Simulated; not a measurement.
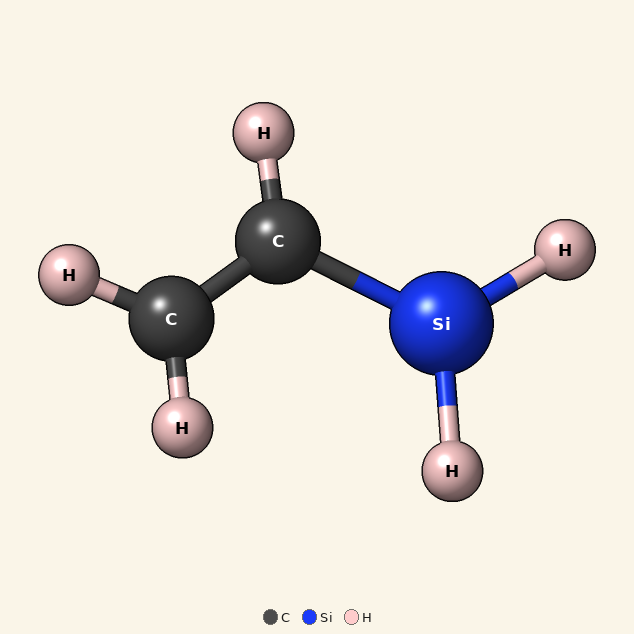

The species has charge +1 and is a spin singlet. The computed structure is the end point of a PBE0-D4/def2-TZVP optimisation. No frequency run is at hand to confirm it as a minimum. Level of theory: RKS PBE0-D4/def2-TZVPP.

Estimate the dispersion correction.

Answer. −9.2 kJ/mol.

What is the HOMO–LUMO gap?

Answer. 5.57 eV.

Give the HOMO energy (Kohn–Sham orbital) at this level.

Answer. −14.51 eV.

Run time: the PBE0-D4/def2-TZVPP run behind this (8 atoms in its input) needed 1.6 s on 2 threads of Arm Neoverse V2. The host was shared, and the program was a development build.
